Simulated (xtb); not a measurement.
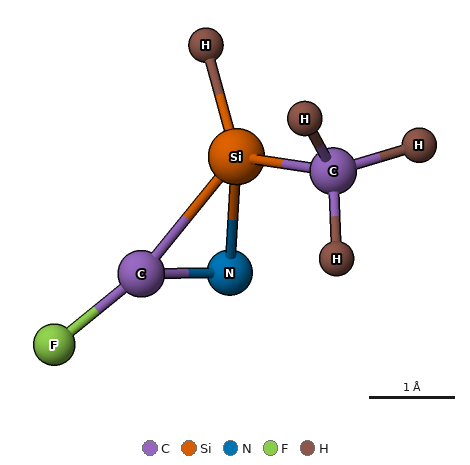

Fig. 1: The starting structure (ball-and-stick view, seen at a tilt). Bond lengths as drawn: C–F 1.32 Å, C–H 1.09 Å, C–N 1.28 Å, C–Si 1.83 to 1.88 Å, H–Si 1.45 Å and N–Si 1.82 Å.

Molecular dynamics of C2H4FNSi (part 1 of 2)

- system: C2H4FNSi, multiplicity 3, SMILES C[SiH]1N=C1F
- method: GFN1-xTB (xtb 6.7.1)

The dynamics carries a metadynamics bias. The geometry was optimised with GFN2-xTB.

The input (struc.tmol):
```
$coord
     -2.500183251925     -0.908164580973     -0.481256552158  c
      0.417232631056      0.161798350790      1.259653640153  si
      3.481688103794     -0.970695618437      0.197533071807  n
      3.149020716815      1.319085526773     -0.523019499513  c
      4.679358727060      2.787516109174     -1.839723971368  f
     -2.117664889778     -1.127467297735     -2.486331559431  h
     -4.038099063929      0.433389789422     -0.265336445159  h
     -3.154236360919     -2.719221407030      0.229866285799  h
      0.250294225207      0.936264808446      3.876130637787  h
$end
```

File xtb.inp:
```
$chrg 0
$spin 2
$md
   temp=200
   time=0.5
   step=2
   dump=20
   hmass=4
   shake=0
   nvt=false
   sccacc=2
$metadyn
   kpush=0.018
   alp=0.6
$wall
   potential=logfermi
   sphere: 9.5, all
$end
```

Launch command:
```bash
xtb struc.tmol --input xtb.inp --metadyn 50 --gfn 1 --parallel 1 | tee xtb.out
```

The program's output:
```
* xtb version 6.7.1
   ID    Z sym.   atoms
    1    6 c      1, 4
    2   14 si     2
    3    7 n      3
    4    9 f      5
    5    1 h      6-9
spherical wallpotential with radius    5.0271840 Å

           -------------------------------------------------
          |                Calculation Setup                |
           -------------------------------------------------

          program call               : xtb struc.tmol --input xtb.inp --metadyn 50 --gfn 1 --parallel 1
          coordinate file            : struc.tmol
          omp threads                :                     1

           -------------------------------------------------
          |                 G F N 1 - x T B                 |
           -------------------------------------------------

      * Hamiltonian:
        H0-scaling (s, p, d)           1.850000    2.250000    2.000000
        zeta-weighting                 0.000000
      * Dispersion:
        s8                             2.400000
        a1                             0.630000
        a2                             5.000000
        s9                             0.000000
      * Repulsion:
        kExp                           1.500000
        rExp                           1.000000
      * Coulomb:
        alpha                          2.000000
        third order                    atomic
        anisotropic                    false
      * Halogen bond correction:
        rad-scale                      1.300000
        damping                        0.440000

          ...................................................
          :                      SETUP                      :
          :.................................................:
          :  # basis functions                  34          :
          :  # atomic orbitals                  33          :
          :  # shells                           19          :
          :  # electrons                        28          :
          :  # halogen bonds                     0          :
          :  max. iterations                   250          :
          :  Hamiltonian                  GFN1-xTB          :
          :  restarted?                      false          :
          :  GBSA solvation                  false          :
          :  PC potential                    false          :
          :  electronic temp.          300.0000000     K    :
          :  accuracy                    1.0000000          :
          :  -> integral cutoff          0.2500000E+02      :
          :  -> integral neglect         0.1000000E-07      :
          :  -> SCF convergence          0.1000000E-05 Eh   :
          :  -> wf. convergence          0.2000000E-04 e    :
          :  Broyden damping             0.4000000          :
          :  net charge                          0          :
          :  unpaired electrons                  2          :
          ...................................................

 iter      E             dE          RMSdq      gap      omega  full diag
   1    -16.5149330 -0.165149E+02  0.813E+00    0.65       0.0  T
   2    -16.5271265 -0.121935E-01  0.508E+00    1.38       1.0  T
   3    -16.4197704  0.107356E+00  0.278E+00    0.55       1.0  T
   4    -16.5299310 -0.110161E+00  0.722E-01    1.31       1.0  T
   5    -16.5364258 -0.649477E-02  0.193E-01    1.12       1.0  T
   6    -16.5368365 -0.410704E-03  0.385E-02    1.03       1.0  T
   7    -16.5368532 -0.166904E-04  0.104E-02    1.04       3.2  T
   8    -16.5368528  0.402617E-06  0.748E-03    1.04       4.5  T
   9    -16.5368533 -0.504028E-06  0.327E-03    1.04      10.2  T
  10    -16.5368534 -0.971023E-07  0.817E-04    1.04      40.8  T
  11    -16.5368534 -0.584280E-08  0.228E-04    1.04     146.1  T
  12    -16.5368534 -0.549047E-09  0.763E-05    1.04     436.7  T
  13    -16.5368534 -0.731575E-10  0.234E-06    1.04   14236.3  T

   *** convergence criteria satisfied after 13 iterations ***

         #    Occupation            Energy/Eh            Energy/eV
      -------------------------------------------------------------
         1        2.0000           -0.8458051             -23.0155
       ...           ...                  ...                  ...
         9        2.0000           -0.5305378             -14.4367
        10        2.0000           -0.5106384             -13.8952
        11        2.0000           -0.4767163             -12.9721
        12        2.0000           -0.4595477             -12.5049
        13        2.0000           -0.4473434             -12.1728
        14        1.0000           -0.3682235             -10.0199
        15        1.0000           -0.2595769              -7.0634 (HOMO)
        16                         -0.2214079              -6.0248 (LUMO)
        17                         -0.2072264              -5.6389
        18                         -0.1449342              -3.9439
        19                         -0.1204623              -3.2779
        20                         -0.0840522              -2.2872
       ...                                ...                  ...
        33                          1.4703175              40.0094
      -------------------------------------------------------------
                  HL-Gap            0.0381690 Eh            1.0386 eV
             Fermi-level           -0.3241379 Eh           -8.8202 eV

 transition dipole moment (au) for excitation:          14          15
     X       Y       Z
  -0.0358   0.0745   0.3127  total (au/Debye):    0.323   0.822
 dE (eV)             :    2.956
 oscillator strength :  0.10713E-01

 SCC (total)                   0 d,  0 h,  0 min,  0.008 sec
 SCC setup                      ...        0 min,  0.000 sec (  0.794%)
 Dispersion                     ...        0 min,  0.000 sec (  0.326%)
 classical contributions        ...        0 min,  0.000 sec (  0.141%)
 integral evaluation            ...        0 min,  0.001 sec ( 18.668%)
 iterations                     ...        0 min,  0.002 sec ( 26.486%)
 molecular gradient             ...        0 min,  0.002 sec ( 32.113%)
 printout                       ...        0 min,  0.002 sec ( 21.409%)

         :::::::::::::::::::::::::::::::::::::::::::::::::::::
         ::                     SUMMARY                     ::
         :::::::::::::::::::::::::::::::::::::::::::::::::::::
         :: total energy             -16.392958794664 Eh    ::
         :: gradient norm              0.136785179875 Eh/a0 ::
         :: HOMO-LUMO gap              1.038632657797 eV    ::
         ::.................................................::
         :: SCC energy               -16.536853406484 Eh    ::
         :: -> electrostatic           0.030674341198 Eh    ::
         :: repulsion energy           0.146576566267 Eh    ::
         :: dispersion energy         -0.002681954447 Eh    ::
         :: halogen bond corr.         0.000000000000 Eh    ::
         :: add. restraining           0.000000000000 Eh    ::
         :: total charge              -0.000000000000 e     ::
         :::::::::::::::::::::::::::::::::::::::::::::::::::::

           -------------------------------------------------
          |                Property Printout                |
           -------------------------------------------------

    * Orbital Energies and Occupations

         #    Occupation            Energy/Eh            Energy/eV
      -------------------------------------------------------------
         1        2.0000           -0.8458051             -23.0155
       ...           ...                  ...                  ...
         3        2.0000           -0.6437006             -17.5160
         4        2.0000           -0.6017871             -16.3755
         5        2.0000           -0.5967827             -16.2393
         6        2.0000           -0.5591244             -15.2146
         7        2.0000           -0.5478707             -14.9083
         8        2.0000           -0.5317244             -14.4690
         9        2.0000           -0.5305378             -14.4367
        10        2.0000           -0.5106384             -13.8952
        11        2.0000           -0.4767163             -12.9721
        12        2.0000           -0.4595477             -12.5049
        13        2.0000           -0.4473434             -12.1728
        14        1.0000           -0.3682235             -10.0199
        15        1.0000           -0.2595769              -7.0634 (HOMO)
        16                         -0.2214079              -6.0248 (LUMO)
        17                         -0.2072264              -5.6389
        18                         -0.1449342              -3.9439
        19                         -0.1204623              -3.2779
        20                         -0.0840522              -2.2872
        21                         -0.0701707              -1.9094
        22                         -0.0562389              -1.5303
        23                         -0.0165806              -0.4512
        24                          0.0019428               0.0529
        25                          0.0811692               2.2087
        26                          0.2607535               7.0955
       ...                                ...                  ...
        33                          1.4703175              40.0094
      -------------------------------------------------------------
                  HL-Gap            0.0381690 Eh            1.0386 eV
             Fermi-level           -0.3241379 Eh           -8.8202 eV

  Mulliken/CM5 charges         n(s)   n(p)   n(d)
     1c    -0.17177 -0.28137   1.003  3.169  0.000
     2si    0.35973  0.20790   1.241  1.566  0.833
     3n    -0.35661 -0.48091   1.589  3.768  0.000
     4c     0.26128  0.40593   0.978  2.761  0.000
     5f    -0.23857 -0.25438   1.828  5.411  0.000
     6h     0.06242  0.11818   0.938  0.000  0.000
     7h     0.05230  0.10723   0.948  0.000  0.000
     8h     0.06070  0.11589   0.939  0.000  0.000
     9h    -0.02949  0.06153   1.029  0.000  0.000

Wiberg/Mayer (AO) data.
largest (>0.10) Wiberg bond orders for each atom

 ---------------------------------------------------------------------------
     #   Z sym  total        # sym  WBO       # sym  WBO       # sym  WBO
 ---------------------------------------------------------------------------
     1   6 c    3.970 --     2 si   1.048     7 h    0.942     6 h    0.938
                             8 h    0.937
     2  14 si   4.448 --     3 n    1.235     4 c    1.049     1 c    1.048
                             9 h    0.911
     3   7 n    2.871 --     4 c    1.481     2 si   1.235
     4   6 c    3.555 --     3 n    1.481     2 si   1.049     5 f    0.965
     5   9 f    1.117 --     4 c    0.965
     6   1 h    1.003 --     1 c    0.938
     7   1 h    1.001 --     1 c    0.942
     8   1 h    0.997 --     1 c    0.937
     9   1 h    0.999 --     2 si   0.911
 ---------------------------------------------------------------------------

Topologies differ in total number of bonds
Writing topology from bond orders to xtbtopo.mol

 dipole moment from electron density (au)
     X       Y       Z
  -1.9524   0.0721   0.5003  total (Debye):    5.126

           -------------------------------------------------
          | TOTAL ENERGY              -16.392958794664 Eh   |
          | GRADIENT NORM               0.136785179875 Eh/α |
          | HOMO-LUMO GAP               1.038632657797 eV   |
           -------------------------------------------------
           -------------------------------------------------
          |                  Meta Dynamics                  |
           -------------------------------------------------
 trajectories on xtb.trj or xtb.trj.<n>

 MD time /ps        :    0.50
 dt /fs             :    2.00
 SCC accuracy       :    2.00
 temperature /K     :  200.00
 max steps          :   250
 block length (av.) :  2500
 dumpstep(trj) /fs  :   20.00    10
 dumpstep(coords)/fs: 1000.00   500
 H atoms mass (amu) :     4
 # deg. of freedom  :    27
 SHAKE off
 --- metadynamics parameter ---
 kpush  :    0.018
 alpha  :    0.600
 update :      50
         time (ps)    <Epot>      Ekin   <T>   T     Etot       error
      0    0.00      0.00000   0.0399    0.    0.   -16.35279   -0.0003
    200    0.40    -16.30304   0.0444  755. 1038.   -16.35319    0.0011
 average properties
 Epot               :  -16.321020170155244
 Epot (accurate SCC):  -16.386463161192818
 Ekin               :   3.4507582041673278E-002
 Etot               :  -16.286512588113567
 T                  :   807.15872932440243
 normal exit of md()

------------------------------------------------------------------------
------------------------------------------------------------------------
 total:
 *  cpu-time:     0 d,  0 h,  0 min,  1.222 sec
 * ratio c/w:     1.000 speedup
 SCF:
 *  cpu-time:     0 d,  0 h,  0 min,  0.008 sec
 * ratio c/w:     1.000 speedup
 MD:
 *  cpu-time:     0 d,  0 h,  0 min,  1.210 sec
 * ratio c/w:     1.000 speedup
```
